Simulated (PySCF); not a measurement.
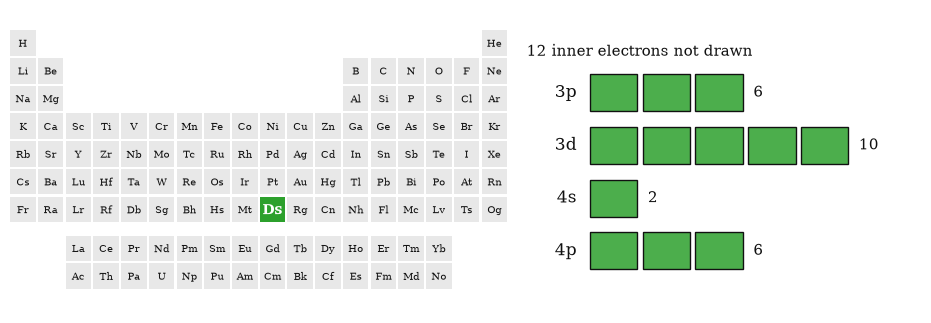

Left, the place of darmstadtium in the periodic table; right, the outer shells of the nominal configuration: a box for each of the 2l + 1 orbitals, shaded by the share of the shell that is filled, with the electron count at the right.

# Run report: Ds⁷⁴⁺, atomic calculation

Ds⁷⁴⁺, configuration 1s2 2s2 2p6 3s2 3p6 3d10 4s2 4p6, multiplicity 1. Computed at this level: unrestricted r2SCAN, even-tempered 17s14p7d4f4g, spin-free X2C-1e, Gaussian nucleus (PySCF).

**The input**
```python
from pyscf import gto, scf, dft, mp, cc
mol = gto.M(atom="Ds 0 0 0", charge=74, spin=0, symmetry="D2h",
            basis=gto.etbs([(0, 17, 14, 2.5), (1, 14, 19, 2.5), (2, 7, 33, 2.5), (3, 4, 89, 2.7), (4, 4, 130, 2.7)]),
            nucmod="G")
mol.nucprop = {"Ds": {"mass": 282}}
mol.build()
mf = dft.UKS(mol, xc="R2SCAN").sfx2c1e()
mf.irrep_nelec = {'Ag': (6, 6), 'B1g': (1, 1), 'B2g': (1, 1), 'B3g': (1, 1), 'B1u': (3, 3), 'B2u': (3, 3), 'B3u': (3, 3)}
mf.kernel()
```

The script is an equivalent of what the driver set up; the driver started from orbitals of its own, so the log can be shorter than this script's would be, and it computed the properties (radii, ⟨L²⟩, response) afterwards. It held the occupations shell by shell, which the script's counts by irreducible representation don't always enforce.

Launched within a batch (the task file carries these settings):
```bash
OMP_NUM_THREADS=1 python <driver script> TASK.json OUT
```

**The program's output (extracts)**
```
damping factor = 0
level_shift factor = 0
DIIS = <class 'pyscf.scf.diis.CDIIS'>
diis_start_cycle = 1
diis_space = 10
diis_damp = 0
SCF conv_tol = 1e-09
SCF conv_tol_grad = None
number electrons alpha = 18  beta = 18
XC functionals = R2SCAN
    J. W. Furness, A. D. Kaplan, J. Ning, J. P. Perdew, and J. Sun.,  J. Phys. Chem. Lett. 11, 8208-8215 (2020)
    J. W. Furness, A. D. Kaplan, J. Ning, J. P. Perdew, and J. Sun.,  J. Phys. Chem. Lett. 11, 9248-9248 (2020)
    J. W. Furness, A. D. Kaplan, J. Ning, J. P. Perdew, and J. Sun.,  J. Phys. Chem. Lett. 11, 8208-8215 (2020)
    J. W. Furness, A. D. Kaplan, J. Ning, J. P. Perdew, and J. Sun.,  J. Phys. Chem. Lett. 11, 9248-9248 (2020)
cycle= 1 E= -39631.3004569506  delta_E= -0.0302  |g|= 0.0892  |ddm|= 0.0303
cycle= 2 E= -39631.3004587714  delta_E= -1.82e-06  |g|= 0.00216  |ddm|= 0.000483
cycle= 3 E= -39631.3004587822  delta_E= -1.08e-08  |g|= 0.000235  |ddm|= 5.28e-05
cycle= 4 E= -39631.3004587823  delta_E= -1.24e-10  |g|= 7.2e-06  |ddm|= 5.45e-06
converged SCF energy = -39631.3004587823  <S^2> = -2.8421709e-14  2S+1 = 1
```

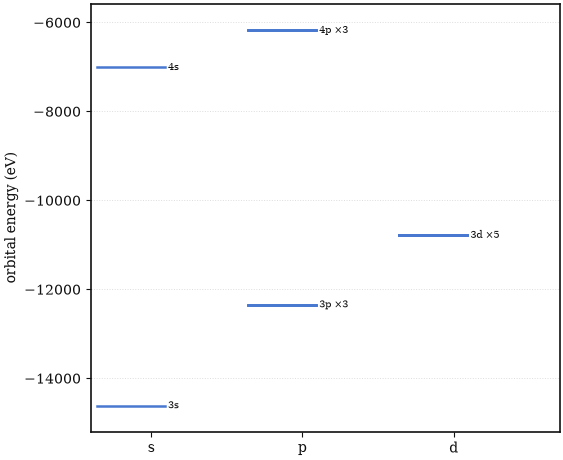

Orbital energies of the mean field, from the top down to −14.61 keV, by angular momentum; ×n counts the orbitals under one label. The highest filled orbital is 4p at −6176 eV, the lowest empty one d at −5498 eV.

**Results in brief**

- outcome: converged
- total energy: −39631.3005 hartree
- SCF iterations: 4
- hardware: 1 thread of Arm Neoverse N1, 40 GiB of memory available, shared host
- wall time: 7.9 s
